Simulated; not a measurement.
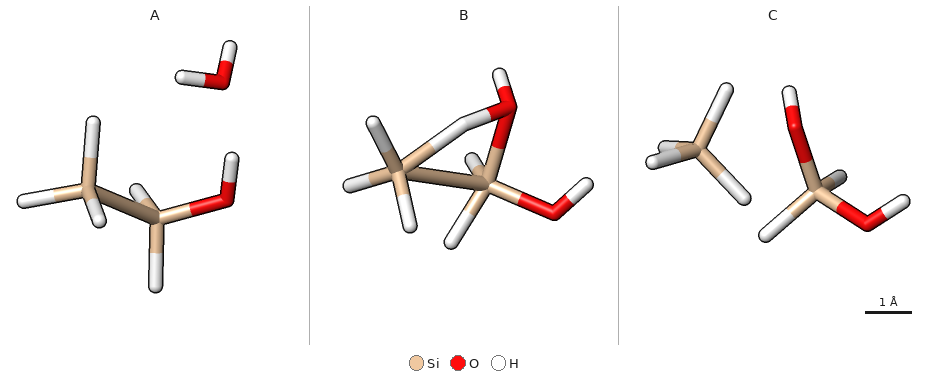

Three geometries of Si2H8O2: a saddle point and the two minima that it joins, in shuffled order. A stick model, seen at a tilt. Sticks join atoms that are closer than about 1.2 times the sum of their covalent radii (a little more with hydrogen).

Stationary points at PBE0-D4/def2-TZVP, single-point energies with CCSD(T)/CBS (def2-TZVPP where no basis is named). The energies are electronic, without zero-point or thermal terms, and both ends are the minima reached downhill from the saddle, with any fragments still in contact. CCSD(T)/CBS stands for a frozen-core estimate: MP2 correlation extrapolated from def2-TZVPP and def2-QZVPP, CCSD(T) minus MP2 from the smaller set.

> Identify the saddle point and describe the reaction.

Frame B is the saddle point. Counted by bonded pieces, C holds SiH₄ + SiH₄O₂ and A holds H₂O + Si₂H₆O. From C over the saddle to A, bonds form: Si–Si (4.08 → 2.66 → 2.35 Å), H–O (3.09 → 1.22 → 0.96 Å). Bonds break: O–Si (1.65 → 1.90 → 3.64 Å), H–Si (1.48 → 1.87 → 3.24 Å). The saddle has one imaginary mode, 1302i cm⁻¹. With CCSD(T)/CBS the barrier is 67.4 kcal/mol from C and 44.8 kcal/mol from A, and A lies 22.5 kcal/mol above C.

Cost: 3 of the runs behind this (PBE0-D4/def2-TZVP vibrational analysis; inputs of 12 atoms) needed 1.9 to 2 min of wall time each, on 4 threads of Arm Neoverse V2. Launch command: `dft run in.yaml --threads 4 --pin off --events-out ev --progress --plain --max-ram 9574MiB`. The hosts were shared, so the times are rough. The program was a development build.
